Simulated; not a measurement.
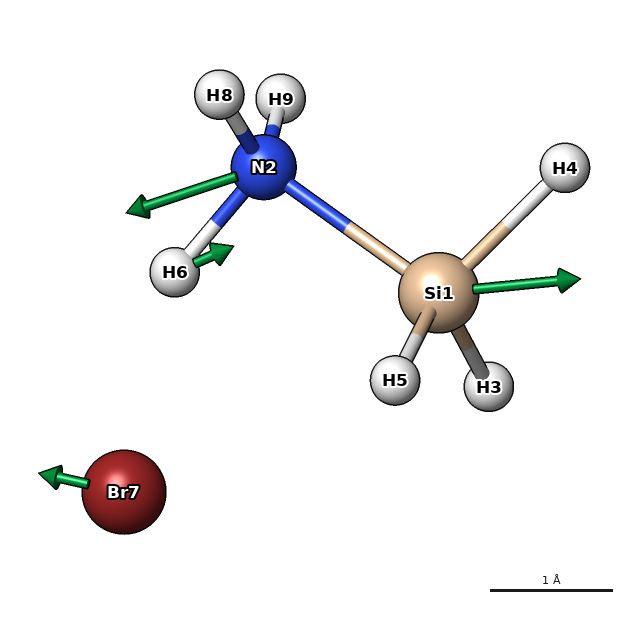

Arrows show the forces on the atoms, 4 Å of arrow for 1 eV/Å; forces under a tenth of the largest aren't drawn. Level of theory: PBE0-D4/def2-SVP.

**Which bond do the forces act along most?**

Si1–N2, now 1.844 Å: the forces push its atoms apart, so a first step downhill lengthens it.

List the force components in the frame of the picture (x right, y up, z towards the viewer), in eV/Å.

| atom | Fx | Fy | Fz |
| --- | --- | --- | --- |
| Si1 | 0.22 | 0.02 | 0.07 |
| N2 | −0.23 | −0.08 | −0.07 |
| H3 | 0.00 | 0.00 | 0.01 |
| H4 | 0.00 | −0.01 | 0.00 |
| H5 | 0.01 | 0.00 | 0.00 |
| H6 | 0.08 | 0.04 | 0.03 |
| Br7 | −0.10 | 0.02 | −0.03 |
| H8 | 0.01 | 0.00 | 0.00 |
| H9 | 0.01 | 0.00 | 0.00 |

The PBE0-D4/def2-SVP run behind this (9 atoms in its input) took 35 s of wall time on 4 threads of Arm Neoverse V2. The host was shared, and the program was a development build.
